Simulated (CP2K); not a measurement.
# Near-edge X-ray absorption of vinylsilane by TDDFT, part 2 of 2

Aim: the absorption lines of gas-phase vinylsilane (Si L₂,₃ and C K edges), atom by atom, and how they depend on functional, basis and the core-level correction.

CP2K 2026.2; core excitations of vinylsilane by linear-response TDDFT with core-valence separation.

So far. Step 2 (Relaxing the start structure): The optimisation converged. Bond lengths (Å): C1–C2 1.342, C2–Si3 1.860, C–H 1.093 to 1.096, Si–H 1.491 to 1.493. Step 4 (GW2X correction, Si L₂,₃ edge): The lowest line over the strength cut lies at 104.51 eV, against 100.72 eV (PBEh(45%), aug-pc-1).

**5. C K edge, PBEh(45%), aug-pc-1**

Level of this step: core excitations by linear-response TDDFT with core-valence separation, all-electron GAPW, PBEh(45%) (CP2K).

One atom of each bonding pattern is excited: C1 (bonded to C and 2 H) and C2 (bonded to C, Si and H).

File run.inp:

```
&GLOBAL
  PROJECT mol
  RUN_TYPE ENERGY
  PRINT_LEVEL LOW
  PREFERRED_DIAG_LIBRARY SCALAPACK
&END GLOBAL
&FORCE_EVAL
  &DFT
    BASIS_SET_FILE_NAME EMSL_BASIS_SETS
    POTENTIAL_FILE_NAME POTENTIAL
    AUTO_BASIS RI_XAS MEDIUM
    CHARGE 0
    &MGRID
      CUTOFF 300
      REL_CUTOFF 50
      NGRIDS 5
    &END MGRID
    &QS
      METHOD GAPW
    &END QS
    &POISSON
      PERIODIC NONE
      PSOLVER WAVELET
    &END POISSON
    &SCF
      SCF_GUESS ATOMIC
      EPS_SCF 1.0E-07
      MAX_SCF 60
    &END SCF
    &XC
      &XC_FUNCTIONAL
        &HYB_GGA_XC_PBEH
          _BETA 0.45
        &END HYB_GGA_XC_PBEH
      &END XC_FUNCTIONAL
      &HF
        FRACTION 0.45
        &MEMORY
          MAX_MEMORY 3600
        &END MEMORY
      &END HF
    &END XC
    &XAS_TDP
      &DONOR_STATES
        DEFINE_EXCITED BY_INDEX
        ATOM_LIST 1 2
        STATE_TYPES 1s 1s
        N_SEARCH 7
        LOCALIZE
      &END DONOR_STATES
      TAMM_DANCOFF T
      N_EXCITED 30
      GRID C 150 200
      &KERNEL
        RI_REGION 3
        &XC_FUNCTIONAL
          &HYB_GGA_XC_PBEH
            _BETA 0.45
          &END HYB_GGA_XC_PBEH
        &END XC_FUNCTIONAL
        &EXACT_EXCHANGE
          FRACTION 0.45
        &END EXACT_EXCHANGE
      &END KERNEL
    &END XAS_TDP
    &LOCALIZE
    &END LOCALIZE
  &END DFT
  &SUBSYS
    &CELL
      ABC 13 13 13
      PERIODIC NONE
    &END CELL
    &TOPOLOGY
      &CENTER_COORDINATES
      &END CENTER_COORDINATES
    &END TOPOLOGY
    &COORD
      C     1.510435   -0.140336   -0.338655
      C     0.503498    0.100547    0.515818
      Si   -1.289799    0.056852    0.022756
      H     1.329888   -0.381693   -1.389347
      H     2.556806   -0.107245   -0.024784
      H     0.759307    0.336662    1.554983
      H    -2.038397   -0.960013    0.819764
      H    -1.388857   -0.282356   -1.425966
      H    -1.942881    1.377582    0.265430
    &END COORD
    &KIND C
      BASIS_SET aug-pc-1
      POTENTIAL ALL
    &END KIND
    &KIND Si
      BASIS_SET aug-pc-1
      POTENTIAL ALL
    &END KIND
    &KIND H
      BASIS_SET aug-pc-1
      POTENTIAL ALL
    &END KIND
  &END SUBSYS
&END FORCE_EVAL
```

The run is started by

```
OMP_NUM_THREADS=2 cp2k.psmp -i run.inp -o run.out
```

Numbers of over 12 decimals in the logs are rounded to 6 here.

Log:

```text
 [... SCF ...]
 Total energy:                                              -369.074719
 [...]
  # Start of calculations for donor state of type 1s for atom   1 of kind C
    The following localized MO(s) have been associated with the donor state(s)
    based on the overlap with the components of a minimal STO basis:
                                             Spin   MO index     overlap(sum)
                                                1          2          0.99241
[...]
Mulliken population analysis retricted to the associated MO(s) yields:
                                                  Spin  MO index     charge
                                                     1         3      0.992
    Calculations done:
    First singlet XAS excitation energy (eV):                280.333161
  !===========================================================================!
  !     End of TDDFPT driven X-rays absorption spectroscopy calculations      !
  !===========================================================================!
 ENERGY| Total FORCE_EVAL ( QS ) energy [hartree]           -369.074719
```

It took 43 s on 2 threads of Arm Neoverse V2, shared host; peak memory 1.5 GiB.

127 basis functions. The leading line of an atom is its first one with 35 % of the strongest within 2.5 eV of its lowest line over the strength cut. The first lines with a strength over 0.0015, states within 0.01 eV together:

```
                      atom  energy (eV)  states  strength, one atom
  C1 (bonded to C and 2 H)       280.43       1              0.0565
                                 284.06       1              0.0057
                                 284.60       1              0.0193
                                 285.27       1              0.0034
                                 285.62       1              0.0031
                                 286.33       2              0.0040
                                 286.67       1              0.0111
C2 (bonded to C, Si and H)       280.33       1              0.0490
                                 283.66       1              0.0069
                                 284.23       1              0.0198
                                 284.48       1              0.0025
                                 284.85       1              0.0034
                                 285.67       1              0.0026
                                 285.79       1              0.0018
```

On this uncorrected scale the thresholds (GW2X ionisation energy less its shift, from the run below) lie at C1 286.1 and C2 285.7 eV; lines above them are discretised continuum.

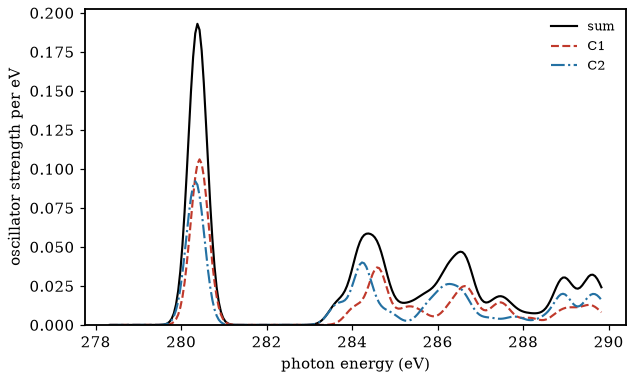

The C K spectrum of all atoms, Gaussian full width 0.5 eV.

**6. GW2X correction, C K edge**

Changed: GW2X switched on. The orbitals of the earlier run with this functional and basis are copied in, so most of the SCF is skipped.

Edit run.inp of step 5 so:

```diff
@@ -25,3 +25,3 @@
     &SCF
-      SCF_GUESS ATOMIC
+      SCF_GUESS RESTART
       EPS_SCF 1.0E-07
@@ -64,2 +64,4 @@
       &END KERNEL
+      &GW2X
+      &END GW2X
     &END XAS_TDP
```

Log:

```text
 [... SCF ...]
 Total energy:                                              -369.074719
 [...]
  # Start of calculations for donor state of type 1s for atom   1 of kind C
    The following localized MO(s) have been associated with the donor state(s)
    based on the overlap with the components of a minimal STO basis:
                                             Spin   MO index     overlap(sum)
                                                1          2          0.99241
[...]
4                        0.000005
      Final GW2X shift for this donor MO (eV):   5.433294
    Calculations done:
    First singlet XAS excitation energy (eV):                285.766457
    Ionization potentials for XPS (GW2X):                    291.117691
  !===========================================================================!
  !     End of TDDFPT driven X-rays absorption spectroscopy calculations      !
  !===========================================================================!
 ENERGY| Total FORCE_EVAL ( QS ) energy [hartree]           -368.099297
```

Elapsed: 16 s, on 2 threads; peak memory 1.4 GiB; 25 s of CPU time.

The closing ENERGY line (-368.099 Ha) differs from the SCF total energy (-369.075 Ha); it is printed after the GW2X step and isn't used here.

Against PBEh(45%) in aug-pc-1, the leading lines move by +5.82 eV (C1, to 286.25) and +5.44 eV (C2, to 285.77).

```
atom  GW2X shift (eV)  core ionisation energy (eV)  leading line (eV)  term value (eV)
  C1             5.81                       291.89             286.25             5.64
  C2             5.43                       291.12             285.77             5.35
```

**7. Another functional, Si L₂,₃ edge**

Changed: functional from PBEh(45%) to PBE.

File run.inp:

```
&GLOBAL
  PROJECT mol
  RUN_TYPE ENERGY
  PRINT_LEVEL LOW
  PREFERRED_DIAG_LIBRARY SCALAPACK
&END GLOBAL
&FORCE_EVAL
  &DFT
    BASIS_SET_FILE_NAME EMSL_BASIS_SETS
    POTENTIAL_FILE_NAME POTENTIAL
    AUTO_BASIS RI_XAS MEDIUM
    CHARGE 0
    &MGRID
      CUTOFF 300
      REL_CUTOFF 50
      NGRIDS 5
    &END MGRID
    &QS
      METHOD GAPW
    &END QS
    &POISSON
      PERIODIC NONE
      PSOLVER WAVELET
    &END POISSON
    &SCF
      SCF_GUESS ATOMIC
      EPS_SCF 1.0E-07
      MAX_SCF 60
    &END SCF
    &RELATIVISTIC
      METHOD ZORA
      ZORA_TYPE MP
      TRANSFORMATION ATOM
    &END RELATIVISTIC
    &XC
      &XC_FUNCTIONAL
        &PBE
        &END PBE
      &END XC_FUNCTIONAL
    &END XC
    &XAS_TDP
      &DONOR_STATES
        DEFINE_EXCITED BY_INDEX
        ATOM_LIST 3
        STATE_TYPES 2p
        N_SEARCH 7
        LOCALIZE
      &END DONOR_STATES
      TAMM_DANCOFF T
      N_EXCITED 16
      EXCITATIONS RCS_SINGLET
      EXCITATIONS RCS_TRIPLET
      SOC
      GRID Si 150 200
      &KERNEL
        RI_REGION 3
        &XC_FUNCTIONAL
          &PBE
          &END PBE
        &END XC_FUNCTIONAL
      &END KERNEL
    &END XAS_TDP
    &LOCALIZE
    &END LOCALIZE
  &END DFT
  &SUBSYS
    &CELL
      ABC 13 13 13
      PERIODIC NONE
    &END CELL
    &TOPOLOGY
      &CENTER_COORDINATES
      &END CENTER_COORDINATES
    &END TOPOLOGY
    &COORD
      C     1.510435   -0.140336   -0.338655
      C     0.503498    0.100547    0.515818
      Si   -1.289799    0.056852    0.022756
      H     1.329888   -0.381693   -1.389347
      H     2.556806   -0.107245   -0.024784
      H     0.759307    0.336662    1.554983
      H    -2.038397   -0.960013    0.819764
      H    -1.388857   -0.282356   -1.425966
      H    -1.942881    1.377582    0.265430
    &END COORD
    &KIND C
      BASIS_SET aug-pc-1
      POTENTIAL ALL
    &END KIND
    &KIND Si
      BASIS_SET aug-pc-1
      POTENTIAL ALL
    &END KIND
    &KIND H
      BASIS_SET aug-pc-1
      POTENTIAL ALL
    &END KIND
  &END SUBSYS
&END FORCE_EVAL
```

Log:

```text
 [... SCF ...]
 Total energy:                                              -369.908544
 [...]
  # Start of calculations for donor state of type 2p for atom   3 of kind Si
    The following localized MO(s) have been associated with the donor state(s)
    based on the overlap with the components of a minimal STO basis:
                                             Spin   MO index     overlap(sum)
                                                1          5          1.46991
[...]
1         7      1.000
    Calculations done:
    First singlet XAS excitation energy (eV):                 92.606234
    First triplet XAS excitation energy (eV):                 92.589718
    First SOC XAS excitation energy (eV):                     92.393829
  !===========================================================================!
  !     End of TDDFPT driven X-rays absorption spectroscopy calculations      !
  !===========================================================================!
 ENERGY| Total FORCE_EVAL ( QS ) energy [hartree]           -369.908544
```

It took 33 s on 2 threads; peak memory 1.1 GiB; 52 s of CPU time.

The lowest line over the strength cut lies at 92.41 eV, against 100.72 eV (PBEh(45%), aug-pc-1).

**8. Another functional, C K edge**

Changed: functional from PBEh(45%) to BHandHLYP.

Edit run.inp of step 5 so:

```diff
@@ -31,8 +31,7 @@
       &XC_FUNCTIONAL
-        &HYB_GGA_XC_PBEH
-          _BETA 0.45
-        &END HYB_GGA_XC_PBEH
+        &HYB_GGA_XC_BHANDHLYP
+        &END HYB_GGA_XC_BHANDHLYP
       &END XC_FUNCTIONAL
       &HF
-        FRACTION 0.45
+        FRACTION 0.5
         &MEMORY
@@ -56,8 +55,7 @@
         &XC_FUNCTIONAL
-          &HYB_GGA_XC_PBEH
-            _BETA 0.45
-          &END HYB_GGA_XC_PBEH
+          &HYB_GGA_XC_BHANDHLYP
+          &END HYB_GGA_XC_BHANDHLYP
         &END XC_FUNCTIONAL
         &EXACT_EXCHANGE
-          FRACTION 0.45
+          FRACTION 0.5
         &END EXACT_EXCHANGE
```

Log:

```text
 [... SCF ...]
 Total energy:                                              -369.213636
 [...]
  # Start of calculations for donor state of type 1s for atom   1 of kind C
    The following localized MO(s) have been associated with the donor state(s)
    based on the overlap with the components of a minimal STO basis:
                                             Spin   MO index     overlap(sum)
                                                1          2          0.99237
[...]
Mulliken population analysis retricted to the associated MO(s) yields:
                                                  Spin  MO index     charge
                                                     1         3      0.992
    Calculations done:
    First singlet XAS excitation energy (eV):                282.305055
  !===========================================================================!
  !     End of TDDFPT driven X-rays absorption spectroscopy calculations      !
  !===========================================================================!
 ENERGY| Total FORCE_EVAL ( QS ) energy [hartree]           -369.213636
```

Wall time 46 s (2 threads); peak memory 1.5 GiB.

Against PBEh(45%) in aug-pc-1, the leading lines move by +2.05 eV (C1, to 282.48) and +1.98 eV (C2, to 282.31); the strength of C1's goes from 0.0565 to 0.0602. The next line of C1 over the strength cut lies 3.78 eV higher, against 3.63.

**9. Another basis, Si L₂,₃ edge**

Changed: basis from aug-pc-1 to pc-2.

File run.inp:

```
&GLOBAL
  PROJECT mol
  RUN_TYPE ENERGY
  PRINT_LEVEL LOW
  PREFERRED_DIAG_LIBRARY SCALAPACK
&END GLOBAL
&FORCE_EVAL
  &DFT
    BASIS_SET_FILE_NAME EMSL_BASIS_SETS
    POTENTIAL_FILE_NAME POTENTIAL
    AUTO_BASIS RI_XAS MEDIUM
    CHARGE 0
    &MGRID
      CUTOFF 300
      REL_CUTOFF 50
      NGRIDS 5
    &END MGRID
    &QS
      METHOD GAPW
    &END QS
    &POISSON
      PERIODIC NONE
      PSOLVER WAVELET
    &END POISSON
    &SCF
      SCF_GUESS ATOMIC
      EPS_SCF 1.0E-07
      MAX_SCF 60
    &END SCF
    &RELATIVISTIC
      METHOD ZORA
      ZORA_TYPE MP
      TRANSFORMATION ATOM
    &END RELATIVISTIC
    &XC
      &XC_FUNCTIONAL
        &HYB_GGA_XC_PBEH
          _BETA 0.45
        &END HYB_GGA_XC_PBEH
      &END XC_FUNCTIONAL
      &HF
        FRACTION 0.45
        &MEMORY
          MAX_MEMORY 3600
        &END MEMORY
      &END HF
    &END XC
    &XAS_TDP
      &DONOR_STATES
        DEFINE_EXCITED BY_INDEX
        ATOM_LIST 3
        STATE_TYPES 2p
        N_SEARCH 7
        LOCALIZE
      &END DONOR_STATES
      TAMM_DANCOFF T
      N_EXCITED 16
      EXCITATIONS RCS_SINGLET
      EXCITATIONS RCS_TRIPLET
      SOC
      GRID Si 150 200
      &KERNEL
        RI_REGION 3
        &XC_FUNCTIONAL
          &HYB_GGA_XC_PBEH
            _BETA 0.45
          &END HYB_GGA_XC_PBEH
        &END XC_FUNCTIONAL
        &EXACT_EXCHANGE
          FRACTION 0.45
        &END EXACT_EXCHANGE
      &END KERNEL
    &END XAS_TDP
    &LOCALIZE
    &END LOCALIZE
  &END DFT
  &SUBSYS
    &CELL
      ABC 13 13 13
      PERIODIC NONE
    &END CELL
    &TOPOLOGY
      &CENTER_COORDINATES
      &END CENTER_COORDINATES
    &END TOPOLOGY
    &COORD
      C     1.510435   -0.140336   -0.338655
      C     0.503498    0.100547    0.515818
      Si   -1.289799    0.056852    0.022756
      H     1.329888   -0.381693   -1.389347
      H     2.556806   -0.107245   -0.024784
      H     0.759307    0.336662    1.554983
      H    -2.038397   -0.960013    0.819764
      H    -1.388857   -0.282356   -1.425966
      H    -1.942881    1.377582    0.265430
    &END COORD
    &KIND C
      BASIS_SET pc-2
      POTENTIAL ALL
    &END KIND
    &KIND Si
      BASIS_SET pc-2
      POTENTIAL ALL
    &END KIND
    &KIND H
      BASIS_SET pc-2
      POTENTIAL ALL
    &END KIND
  &END SUBSYS
&END FORCE_EVAL
```

Log:

```text
 [... SCF ...]
 Total energy:                                              -370.026992
 [...]
  # Start of calculations for donor state of type 2p for atom   3 of kind Si
    The following localized MO(s) have been associated with the donor state(s)
    based on the overlap with the components of a minimal STO basis:
                                             Spin   MO index     overlap(sum)
                                                1          5          1.32163
[...]
1         7      1.000
    Calculations done:
    First singlet XAS excitation energy (eV):                100.817389
    First triplet XAS excitation energy (eV):                100.667028
    First SOC XAS excitation energy (eV):                    100.496000
  !===========================================================================!
  !     End of TDDFPT driven X-rays absorption spectroscopy calculations      !
  !===========================================================================!
 ENERGY| Total FORCE_EVAL ( QS ) energy [hartree]           -370.026992
```

Run time: 48 s. Hardware: 2 threads; peak memory 1.7 GiB; 80 s of CPU time.

The lowest line over the strength cut lies at 100.51 eV, against 100.72 eV (PBEh(45%), aug-pc-1).

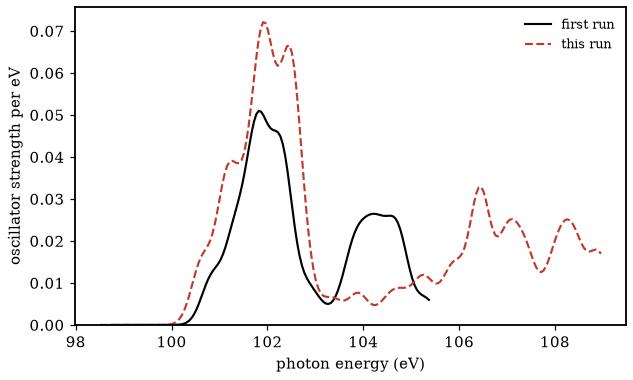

This run beside the first.

**10. Another basis, C K edge**

Changed: basis from aug-pc-1 to pc-1.

Edit run.inp of step 5 so:

```diff
@@ -89,3 +89,3 @@
     &KIND C
-      BASIS_SET aug-pc-1
+      BASIS_SET pc-1
       POTENTIAL ALL
@@ -93,3 +93,3 @@
     &KIND Si
-      BASIS_SET aug-pc-1
+      BASIS_SET pc-1
       POTENTIAL ALL
@@ -97,3 +97,3 @@
     &KIND H
-      BASIS_SET aug-pc-1
+      BASIS_SET pc-1
       POTENTIAL ALL
```

Log:

```text
 [... SCF ...]
 Total energy:                                              -369.070618
 [...]
  # Start of calculations for donor state of type 1s for atom   1 of kind C
    The following localized MO(s) have been associated with the donor state(s)
    based on the overlap with the components of a minimal STO basis:
                                             Spin   MO index     overlap(sum)
                                                1          2          0.99846
[...]
Mulliken population analysis retricted to the associated MO(s) yields:
                                                  Spin  MO index     charge
                                                     1         3      0.999
    Calculations done:
    First singlet XAS excitation energy (eV):                280.284155
  !===========================================================================!
  !     End of TDDFPT driven X-rays absorption spectroscopy calculations      !
  !===========================================================================!
 ENERGY| Total FORCE_EVAL ( QS ) energy [hartree]           -369.070618
```

It took 29 s on 2 threads; peak memory 1.2 GiB.

Against PBEh(45%) in aug-pc-1, the leading lines move by -0.05 eV (C1, to 280.38) and -0.05 eV (C2, to 280.28). The next line of C1 over the strength cut lies 4.44 eV higher, against 3.63.

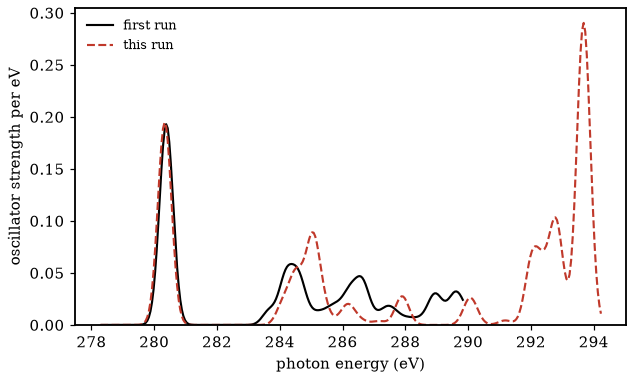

This run beside the first.

**11. The Si L₂,₃ edge level by level**

```
           level  exact exchange (%)  Si3 (eV)
             PBE                   0      92.4
       PBEh(45%)                  45     101.8
PBEh(45%) + GW2X                  45     105.5
```

First maxima of the broadened partial spectra.

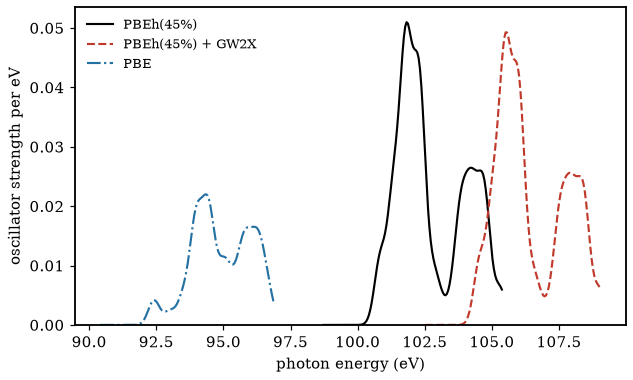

The spectrum at each level.

**12. The C K edge level by level**

```
           level  exact exchange (%)  C1 (eV)  C2 (eV)
       PBEh(45%)                  45   280.43   280.33
       BHandHLYP                  50   282.48   282.31
PBEh(45%) + GW2X                  45   286.25   285.77
```

Leading lines.

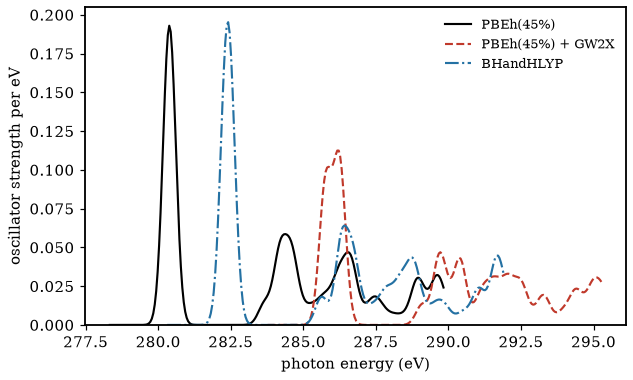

The spectrum at each level.

**13. Summary of results**

| Quantity | Value |
| --- | --- |
| C 1s ionisation energy, PBEh(45%) + GW2X | C1 291.89 and C2 291.12 eV |
| Si L₂,₃ edge, leading lines, PBEh(45%) + GW2X | Si3 104.98 eV |
| C K edge, leading lines, PBEh(45%) + GW2X | C1 286.25 eV and C2 285.77 eV |

What this shows: At the C K edge the leading line of C1 moves from 280.4 eV (PBEh(45%)) to 282.5 eV (BHandHLYP); with GW2X it lies at 286.2 eV (PBEh(45%)). At PBEh(45%) + GW2X the leading lines run from C2 (bonded to C, Si and H) to C1 (bonded to C and 2 H) over 0.48 eV. Lines are vertical, at one geometry, with no vibrational structure. GW2X ionisation energies and lines can be off by 1 to 2 eV either way, and a good line position may hide errors that cancel. Rydberg lines, and the discretised continuum above threshold, depend on the basis and the box.

[Banner, clock and machine lines of the logs are left out without a mark of their own.]

[Logs are printed without paths, hosts, clocks, repeated set-up lines and the standing remarks that a program may print on its own settings, such as how far it seeks lower states.]

[Hosts, paths, dates, database ids (printed as entryN), source tags and the programs' standing remarks are cut or masked in the printed files.]
